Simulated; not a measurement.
# Diamond(111) ending in OH, face by face

A diamond(111) slab of 6 atomic planes whose upper face ends in OH on 50 % of the surface atoms and hydrogen on the rest, and whose lower face ends in hydrogen (a = 2.522 Å in the plane for the 1 × 1 cell; the run's own cell, to which the k-points belong, is 2 × 2). Each panel weighs the states by their share in the outer region on that side and the vacuum beyond, unfolded onto the zone of the 1 × 1 surface cell. Calculated with the PBE functional (a plane-wave cutoff of 420 eV and 6 × 6 × 1 k-points). Zero is the highest filled state on the path.

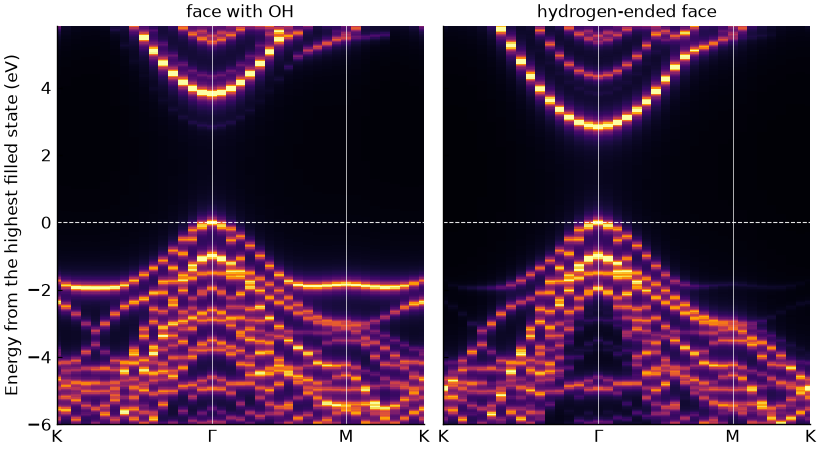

Some levels keep to one side. These, for example, have over 60 % of the weight in the outer layers of one face and under 10 % in those of the other:

```
            held by  point  energy (eV)  share there (%)  share at the other face (%)
       face with OH      Γ         3.81               90                            1
       face with OH      K        −1.74               90                            0
       face with OH      Γ        −3.79               92                            2
hydrogen-ended face      Γ         2.84               86                            1
hydrogen-ended face      K        −4.95               62                            8
```

For comparison, half of the levels shown have more than 30 % of their weight in the outer layers with OH and more than 29 % in those of the other face. In so thin a slab bulk bands appear as separate lines too, which reach both faces. Empty levels, the lowest ones included, can lie mostly in the vacuum beyond the atoms, which counts to the nearer face. For this picture levels are drawn 120 meV wide (full width at half height); bright means much weight. Each panel has its own colour scale. Spin–orbit coupling is left out.

Measured cost: 2.1 min on 4 threads of Arm Neoverse V1, shared host (SCF, states at listed k-points and DOS, PBE, H4C12O, 34 atoms, k-mesh 6×6×1, cutoff 420 eV).
